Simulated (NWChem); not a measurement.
C$_{2}$H$_{6}$OSSi: single-point calculation

- system: C$_{2}$H$_{6}$OSSi
- method: B97-D/pcseg-1, RKS, dispersion own D2 (NWChem 7.3.0)

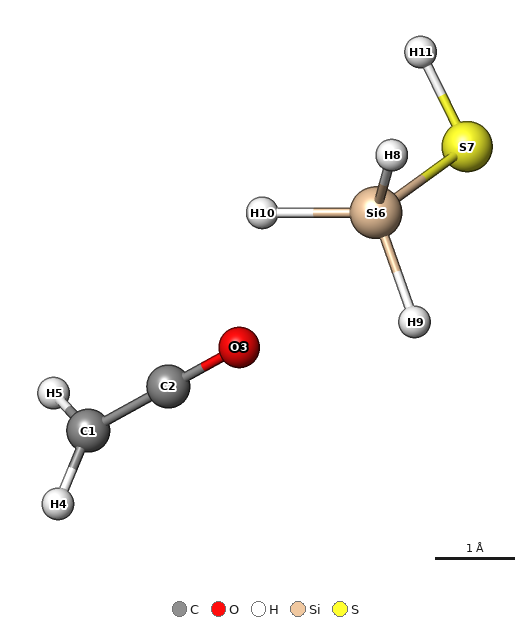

**Figure 1.** The structure (ball-and-stick view, seen at a tilt; atoms are numbered from 1 in the order of the input). Bond lengths as drawn: C–C 1.31 Å, C–H 1.08 Å, C–O 1.16 Å, H–S 1.34 Å, H–Si 1.48 Å and S–Si 2.14 Å.

**Results in brief**

| quantity | value |
| --- | --- |
| outcome | converged |
| total energy | −842.564524 hartree |
| dispersion energy | −0.006810 hartree |
| hardware | 1 thread of AMD EPYC (Zen 5), 16 GiB of memory available, shared host |
| wall time | 15 s |
| peak memory | 0.12 GiB |

**Input**
```
start mymol
memory stack 880 mb heap 220 mb global 1100 mb
charge 0

geometry units angstroms noautosym nocenter noautoz
   C       -0.371780       0.293740      -0.262420
   C        0.525320      -0.415060       0.370780
   O        1.319020      -1.042260       0.930980
   H       -1.214080      -0.202560      -0.720820
   H       -0.258480       1.366140      -0.318520
   Si       2.768940      -2.792460       3.310580
   S        4.631720      -1.843970       2.865630
   H        2.817200      -3.511200       4.609130
   H        2.560820      -3.757910       2.205450
   H        1.652190      -1.814400       3.346550
   H        4.612640      -1.048130       3.948100
end

basis "ao basis" spherical bse
   * library pcseg-1
end

dft
   xc becke97-d
   grid fine
   convergence energy 1e-08
   maxiter 100
   mulliken
   print low
end

task dft energy
```

Command:
```bash
nwchem mymol.nw > mymol.out
```

**What the program printed**
```
Northwest Computational Chemistry Package (NWChem) 7.3.0
             --------------------------------------------------------

           Job information
           ---------------

    nwchem branch   = 7.3.0
    use scalapack   = T
    input           = mymol.nw
    prefix          = mymol.
    data base       = ./mymol.db
    status          = startup
    nproc           =        1

           Memory information
           ------------------

    heap     =     28835840 doubles =      220.0 Mbytes
    stack    =    115343357 doubles =      880.0 Mbytes
    global   =    144179200 doubles =     1100.0 Mbytes (distinct from heap & stack)
    total    =    288358397 doubles =     2200.0 Mbytes
    verify   = yes
    hardfail = no

           Directory information
           ---------------------

  0 permanent = .
  0 scratch   = .

                                NWChem Input Module
                                -------------------

 Scaling coordinates for geometry "geometry" by  1.889725989
 (inverse scale =  0.529177249)

                             Geometry "geometry" -> ""
                             -------------------------

 Output coordinates in angstroms (scale by  1.889725989 to convert to a.u.)

  No.       Tag          Charge          X              Y              Z
 ---- ---------------- ---------- -------------- -------------- --------------
    1 C                    6.0000    -0.37178000     0.29374000    -0.26242000
    2 C                    6.0000     0.52532000    -0.41506000     0.37078000
    3 O                    8.0000     1.31902000    -1.04226000     0.93098000
    4 H                    1.0000    -1.21408000    -0.20256000    -0.72082000
    5 H                    1.0000    -0.25848000     1.36614000    -0.31852000
    6 Si                  14.0000     2.76894000    -2.79246000     3.31058000
    7 S                   16.0000     4.63172000    -1.84397000     2.86563000
    8 H                    1.0000     2.81720000    -3.51120000     4.60913000
    9 H                    1.0000     2.56082000    -3.75791000     2.20545000
   10 H                    1.0000     1.65219000    -1.81440000     3.34655000
   11 H                    1.0000     4.61264000    -1.04813000     3.94810000

      Atomic Mass
      -----------

      C                 12.000000
      O                 15.994910
      H                  1.007825
      Si                27.976930
      S                 31.972070

 Effective nuclear repulsion energy (a.u.)     234.7818658237

            Nuclear Dipole moment (a.u.)
            ----------------------------
        X                 Y               Z
 ---------------- ---------------- ----------------
   254.1990802784  -163.7107796372   214.2308464967

            XYZ format geometry
            -------------------
    11
 geometry
 C                    -0.37178000     0.29374000    -0.26242000
 C                     0.52532000    -0.41506000     0.37078000
 O                     1.31902000    -1.04226000     0.93098000
 H                    -1.21408000    -0.20256000    -0.72082000
 H                    -0.25848000     1.36614000    -0.31852000
 Si                    2.76894000    -2.79246000     3.31058000
 S                     4.63172000    -1.84397000     2.86563000
 H                     2.81720000    -3.51120000     4.60913000
 H                     2.56082000    -3.75791000     2.20545000
 H                     1.65219000    -1.81440000     3.34655000
 H                     4.61264000    -1.04813000     3.94810000

 ==============================================================================
                                internuclear distances
 ------------------------------------------------------------------------------
       center one      |      center two      | atomic units |  angstroms
 ------------------------------------------------------------------------------
    2 C                |   1 C                |     2.46978  |     1.30695
    3 O                |   2 C                |     2.18520  |     1.15636
    4 H                |   1 C                |     2.04048  |     1.07977
    5 H                |   1 C                |     2.04058  |     1.07983
    7 S                |   6 Si               |     4.03870  |     2.13719
    8 H                |   6 Si               |     2.80619  |     1.48497
    9 H                |   6 Si               |     2.80083  |     1.48213
   10 H                |   6 Si               |     2.80612  |     1.48493
   11 H                |   7 S                |     2.53918  |     1.34368
 ------------------------------------------------------------------------------
                         number of included internuclear distances:          9
 ==============================================================================

 ==============================================================================
                                 internuclear angles
 ------------------------------------------------------------------------------
        center 1       |       center 2       |       center 3       |  degrees
 ------------------------------------------------------------------------------
    2 C                |   1 C                |   4 H                |   119.46
    2 C                |   1 C                |   5 H                |   119.46
    4 H                |   1 C                |   5 H                |   121.08
    1 C                |   2 C                |   3 O                |   180.00
    7 S                |   6 Si               |   8 H                |   111.63
    7 S                |   6 Si               |   9 H                |   104.85
    7 S                |   6 Si               |  10 H                |   111.61
    8 H                |   6 Si               |   9 H                |   109.96
    8 H                |   6 Si               |  10 H                |   108.79
    9 H                |   6 Si               |  10 H                |   109.97
    6 Si               |   7 S                |  11 H                |    94.75
 ------------------------------------------------------------------------------
                            number of included internuclear angles:         11
 ==============================================================================

 Summary of "ao basis" -> "" (spherical)
 ------------------------------------------------------------------------------
       Tag                 Description            Shells   Functions and Types
 ---------------- ------------------------------  ------  ---------------------
 *                          pcseg-1                   on all atoms

                                 NWChem DFT Module
                                 -----------------

                      Basis "ao basis" -> "ao basis" (spherical)
                      -----
  [basis functions not shown]

 Summary of "ao basis" -> "ao basis" (spherical)
 ------------------------------------------------------------------------------
       Tag                 Description            Shells   Functions and Types
 ---------------- ------------------------------  ------  ---------------------
 C                          pcseg-1                  6       14   3s2p1d
 O                          pcseg-1                  6       14   3s2p1d
 H                          pcseg-1                  3        5   2s1p
 Si                         pcseg-1                  8       18   4s3p1d
 S                          pcseg-1                  8       18   4s3p1d

  Caching 1-el integrals
   Time after variat. SCF:      0.3

     ---------------------------------------------
      Total Density - Mulliken Population Analysis
     ---------------------------------------------

    Atom       Charge   Shell Charges
 -----------   ------   -------------------------------------------------------
    1 C    6     6.63   2.00  0.78  0.44  2.21  1.18  0.02
    2 C    6     5.24   2.00  0.79  0.37  1.53  0.46  0.09
    3 O    8     8.59   2.00  0.94  0.87  3.05  1.71  0.02
    4 H    1     0.77   0.65  0.10  0.02
    5 H    1     0.77   0.65  0.10  0.02
    6 Si  14    13.49   2.00  2.00  0.92  0.37  5.99  1.82  0.27  0.12
    7 S   16    16.52   2.00  2.00  1.18  0.66  5.99  3.36  1.29  0.03
    8 H    1     1.09   0.73  0.35  0.01
    9 H    1     1.08   0.73  0.35  0.01
   10 H    1     1.08   0.73  0.34  0.01
   11 H    1     0.75   0.59  0.14  0.02
   Time prior to 1st pass:      0.3

           Memory utilization after 1st SCF pass:
           Heap Space remaining (MW):        0.00                 545
          Stack Space remaining (MW):      115.34           115342516

   convergence    iter        energy       DeltaE   RMS-Dens  Diis-err    time
 ---------------- ----- ----------------- --------- --------- ---------  ------
 d= 0,ls=0.0,diis     1   -842.4624115253 -1.08D+03  1.40D-02  7.79D-01     1.6
 d= 0,ls=0.0,diis     2   -842.2040449952  2.58D-01  9.63D-03  3.55D+00     2.7
 d= 0,ls=0.0,diis     3   -842.5363124756 -3.32D-01  4.36D-03  2.53D-01     3.8
 d= 0,ls=0.0,diis     4   -842.5524104165 -1.61D-02  2.27D-03  8.58D-02     4.9
 d= 0,ls=0.0,diis     5   -842.5638359523 -1.14D-02  5.57D-04  4.27D-03     6.1
  Resetting Diis
 d= 0,ls=0.0,diis     6   -842.5644907110 -6.55D-04  1.72D-04  1.88D-04     7.3
 d= 0,ls=0.0,diis     7   -842.5645218557 -3.11D-05  1.01D-04  1.37D-05     8.6
 d= 0,ls=0.0,diis     8   -842.5645168406  5.02D-06  5.91D-05  5.18D-05     9.8
 d= 0,ls=0.0,diis     9   -842.5645235788 -6.74D-06  1.59D-05  5.84D-06    11.0
 d= 0,ls=0.0,diis    10   -842.5645242281 -6.49D-07  2.31D-06  6.88D-08    12.3
 d= 0,ls=0.0,diis    11   -842.5645242385 -1.04D-08  3.20D-07  1.06D-09    13.5
 d= 0,ls=0.0,diis    12   -842.5645242387 -1.69D-10  8.36D-08  9.68D-11    14.7

         Total DFT energy =     -842.564524238658
      One electron energy =    -1627.819181748217
           Coulomb energy =      618.634038089953
    Exchange-Corr. energy =      -68.154435918198
 Nuclear repulsion energy =      234.781865823698

    Dispersion correction =       -0.006810485894

 Numeric. integr. density =       55.999997641567

     Total iterative time =     14.5s

     ---------------------------------------------
      Total Density - Mulliken Population Analysis
     ---------------------------------------------

    Atom       Charge   Shell Charges
 -----------   ------   -------------------------------------------------------
    1 C    6     6.30   1.99  0.72  0.36  2.20  0.99  0.02
    2 C    6     5.77   1.99  0.80  0.32  2.00  0.56  0.09
    3 O    8     8.22   2.00  0.94  0.87  2.92  1.47  0.03
    4 H    1     0.85   0.75  0.08  0.02
    5 H    1     0.85   0.75  0.08  0.02
    6 Si  14    13.62   2.00  1.99  1.01  0.28  5.99  2.07  0.14  0.15
    7 S   16    16.29   2.00  1.99  1.24  0.64  5.99  3.31  1.07  0.05
    8 H    1     1.08   0.77  0.30  0.01
    9 H    1     1.08   0.77  0.30  0.01
   10 H    1     1.07   0.77  0.29  0.01
   11 H    1     0.88   0.73  0.13  0.02

     -------------------------------------------
      Total Density - Lowdin Population Analysis
     -------------------------------------------

    Atom       Charge   Shell Charges
 -----------   ------   -------------------------------------------------------
    1 C    6     6.31   1.98  0.54  0.38  2.04  1.30  0.06
    2 C    6     5.83   1.98  0.60  0.33  1.80  0.91  0.21
    3 O    8     8.04   1.99  0.85  0.69  2.77  1.69  0.05
    4 H    1     0.90   0.63  0.21  0.06
    5 H    1     0.90   0.63  0.21  0.06
    6 Si  14    13.61   2.00  1.93  0.69  0.36  5.90  1.87  0.67  0.21
    7 S   16    16.17   2.00  1.95  1.01  0.66  5.91  3.05  1.53  0.06
    8 H    1     1.10   0.71  0.38  0.02
    9 H    1     1.09   0.70  0.37  0.02
   10 H    1     1.10   0.70  0.38  0.02
   11 H    1     0.96   0.64  0.25  0.06

 Task  times  cpu:       14.7s     wall:       14.7s
 Total times  cpu:       14.7s     wall:       14.7s
```

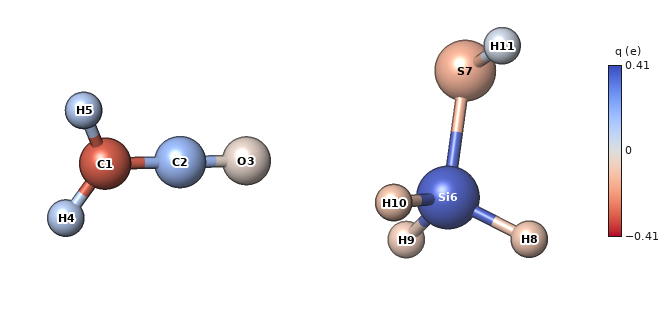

**Figure 2.** Löwdin charges, as the colour of each atom (ball-and-stick view, seen at a tilt; atoms are numbered from 1 in the order of the input). By element: C −0.31 to +0.17, O −0.04, H −0.10 to +0.10, Si +0.39 and S −0.17 e.
